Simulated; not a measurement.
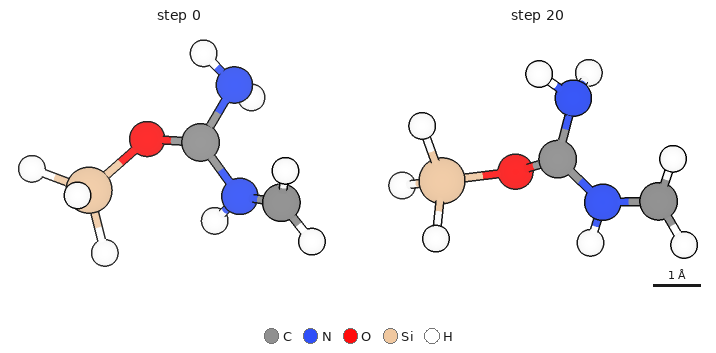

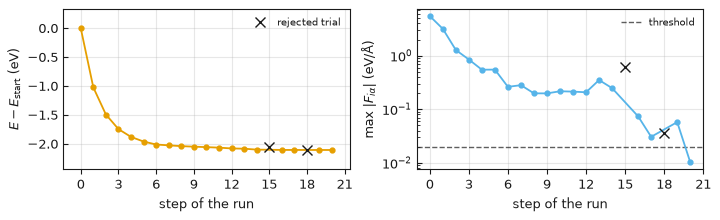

First and last geometry of a relaxation of C2H8N2OSi, with the history of the run. The picture is a ball-and-stick view, seen at a tilt.

The run was meant to prepare an end point of a later path (hydrogen shift) calculation, from a guessed geometry; whether the relaxed structure still is that end point isn't judged here.

Computed with RKS PBE0-D4/def2-SVP. (no spin polarisation; force threshold 0.02 eV/Å; at most 50 steps)

### Did the run converge, and what did it change?

It converged. The atom that moves furthest after the best rigid fit is an H atom (1.72 Å). Largest moves by element: H 1.72 Å, O 0.85 Å, N 0.63 Å, C 0.55 Å, Si 0.29 Å. Among the contacts that change: C–N 1.439 → 1.342 Å, C–N 1.455 → 1.387 Å, H–N 1.082 → 1.025 Å, H–N 0.960 → 1.015 Å. Among the angles between lasting bonds that change: C–N–H 143.6° → 116.2°, C–N–C 113.1° → 132.1°, C–N–H 97.3° → 113.5°. Among other motions, groups turn about C–O by about 60°. Over 18 accepted moves (20 points after the start) the energy falls by 2.106 eV. Largest force component: 5.5 eV/Å at the start, 0.01 eV/Å at the end. The line search rejected the trial steps at points 15, 18 of the run, counted from 0. The run took 44 s on 2 threads of AMD EPYC 9R45 96-Core Processor (Zen 5) (shared host), peak memory 0.35 GiB.
